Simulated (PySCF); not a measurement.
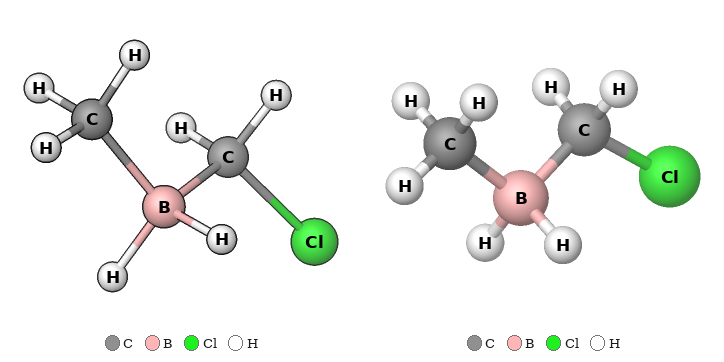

Two views of one molecule.

Charge −1, singlet. The geometry was computed by an optimisation with PBE0-D3(BJ)/def2-SVP. No frequency run is at hand to confirm it as a minimum.

> Give the formula.

C₂H₇BCl⁻, 11 atoms: 2 carbon, 7 hydrogen, 1 boron and 1 chlorine.

> What is its SMILES?

C[BH2-]CCl

More results for the same structure follow; atom numbers are the same in all pictures, views and colours differ.

## Symmetry

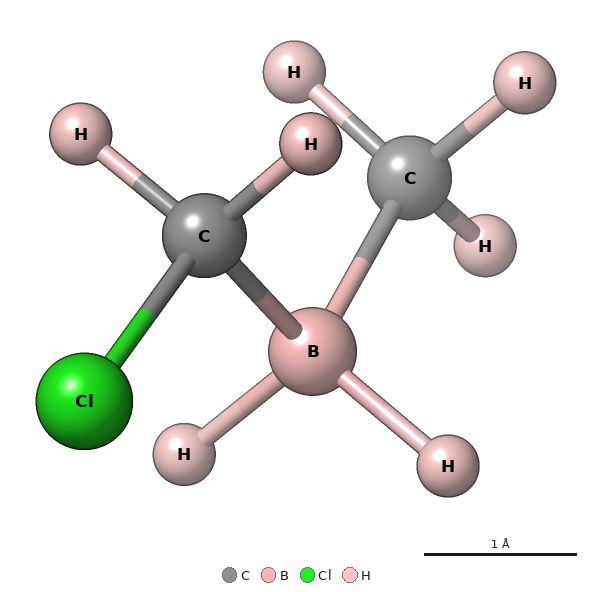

Depth is shown by fading: the farther an atom, the more it takes the colour of the background. No frequency run is at hand to confirm it as a minimum. Masses are those of the most abundant isotopes; constants are for the rigid equilibrium geometry.

> What kind of rotor is it, and what are its rotational constants in MHz?

An asymmetric top (Cs): A = 23611, B = 2138, C = 2044 MHz. Ray's parameter κ is −0.99, close to the prolate limit.

## Charges

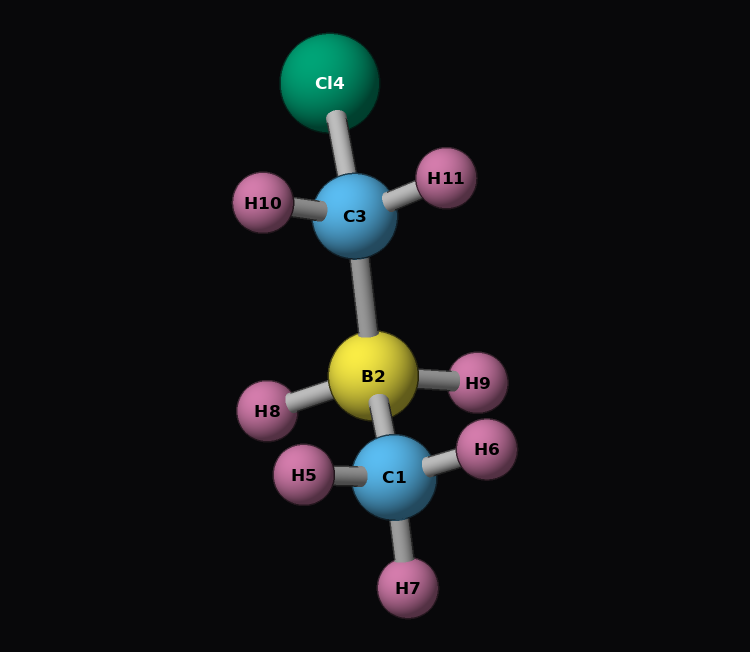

The questions are on IAO charges. No frequency run is at hand to confirm it as a minimum. Method: PBE0/pcSseg-1 in chloroform (IEF-PCM) (PySCF 2.14.0).

Give the IAO charges atom by atom.

```
atom  value (e)
  C1      −0.53
  B2      −0.29
  C3      −0.32
 Cl4      −0.24
  H5       0.10
  H6       0.10
  H7       0.11
  H8      −0.09
  H9      −0.09
 H10       0.13
 H11       0.13
```

## Quadrupole coupling

No frequency run is at hand to confirm it as a minimum. Electric field gradients from the ground-state density, PBE0/pcSseg-1 in chloroform (IEF-PCM) (PySCF 2.14.0), non-relativistic apart from any core potentials.

Give the largest field-gradient component, the quadrupole coupling constant and the asymmetry for 35Cl at Cl4 (Q = −81.7 mb), 2H at H5 (Q = 2.86 mb), 2H at H7 (Q = 2.86 mb), 2H at H8 (Q = 2.86 mb), 2H at H10 (Q = 2.86 mb).

```csv
atom,V_zz (a.u.),e²qQ/h (MHz),η
Cl4,3.329,−63.9,0.02
H5,0.293,0.197,0.04
H7,0.299,0.201,0.05
H8,0.185,0.125,0.03
H10,0.289,0.194,0.11
```

## NMR shielding

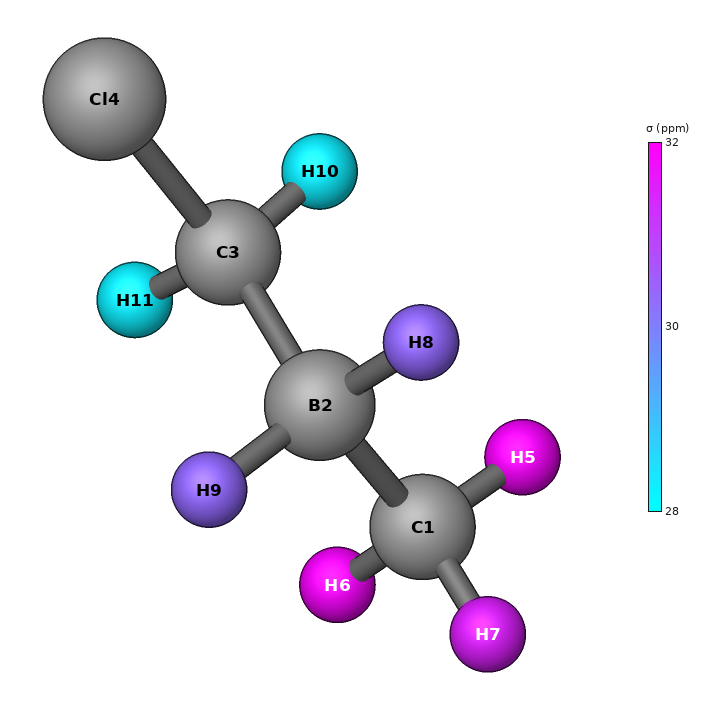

Atoms are coloured by their isotropic NMR shieldings (H only, the others grey). No frequency run is at hand to confirm it as a minimum. Method: GIAO PBE0/pcSseg-1 NMR shielding, non-relativistic, IEF-PCM dichloromethane (PySCF 2.14.0).

> Which H atom is the most shielded (lowest chemical shift)?

H5, H6 (31.89 to 31.90 ppm).

> Which H atom is the least shielded (highest chemical shift)?

H10, H11 (28.26 to 28.27 ppm).

> How wide is the range of H shifts?

3.64 ppm.

Give the isotropic NMR shieldings of the H atoms atom by atom.

| atom | σ (ppm) |
| --- | --- |
| H5 | 31.89 |
| H6 | 31.90 |
| H7 | 31.47 |
| H8 | 30.32 |
| H9 | 30.32 |
| H10 | 28.27 |
| H11 | 28.26 |

Wall times with 11 atoms in the input: PBE0/pcSseg-1 NMR shielding (2 runs), 4.5 to 5.7 s each; PBE0-D3(BJ)/def2-SVP geometry optimisation, 7.8 s. They ran on one thread of Intel Xeon 6975P-C. Each time covers all that its run computed. The hosts were shared with other jobs, which can slow a run.
